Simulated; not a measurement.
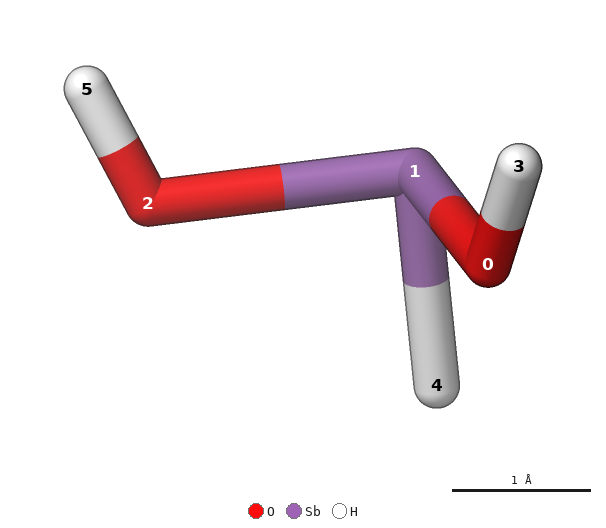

The structure as it stands in the input. Atoms are numbered from 0, in the order of the input.

Input:

```yaml
crystal:
  periodic: [false, false, false]
  atoms:
    - {symbol: O, position_ang: [-1.453679, -0.246636, -0.450717]}
    - {symbol: Sb, position_ang: [0.427586, 0.236455, -0.727074]}
    - {symbol: O, position_ang: [1.070649, 0.007406, 1.112193]}
    - {symbol: H, position_ang: [-1.641840, -1.131565, -0.773143]}
    - {symbol: H, position_ang: [0.072903, 1.879162, -0.421177]}
    - {symbol: H, position_ang: [1.566582, -0.808821, 1.213620]}
basis:
  gaussian: {orbitals: def2-SVP}
hamiltonian: {xc: {name: revPBE}}
md: {timestep: 1 fs, n_steps: 30, ensemble: nvt_langevin, temperature: 1000, initial_velocities: maxwell_boltzmann, friction: 0.01, seed: 643}
```

It was started with:

```sh
dft run in.yaml --threads 2 --pin off --events-out ev --progress --plain --max-ram 4352MiB
```

Result (its end):

```
mean field -10677.02878271 eV, -392.3735706146 hartree, gradient 1.0e-5 eV, S^2 0.000000; 1 other end points of the search recorded, 0 dependent functions left out
the calculation of the forces begins
reference -10677.02882012 eV, -392.3735719894 hartree; 21, 21 occupied and 48, 48 virtual orbitals, 776 factors
md step    30: t =    30.00 fs  T =   938.5 K  F+E_penalty+E_count = -10677.02878271 eV  E_kin = 0.727856 eV  (26 SCF iters)
Total energy: -10677.02882012 eV, -392.3735719894 hartree
Atom 0 at    -1.444226    -0.497802    -0.392753 Å, force     0.822595    -1.474174    -0.343729 eV/Å
Atom 1 at     0.429770     0.321358    -0.721505 Å, force     0.241714    -1.208915     1.375798 eV/Å
Atom 2 at     1.259437    -0.063745     1.229300 Å, force    -0.247547    -0.379586    -1.568749 eV/Å
Atom 3 at    -1.288468    -1.498785    -0.516356 Å, force    -0.397382     1.629949     0.122649 eV/Å
Atom 4 at    -0.117713     1.785586    -0.128582 Å, force    -0.305292     0.880041     0.180965 eV/Å
Atom 5 at     1.658232    -0.961876     1.082983 Å, force    -0.114089     0.552685     0.233066 eV/Å
Dipole moment:     0.301678    -0.311191    -0.502939 e Å
```

Self-consistency was reached.

Cost: the run behind this (6 atoms in its input) took 23 s of wall time on 2 threads of Arm Neoverse V2. The host was shared with other jobs. The program was a development build.
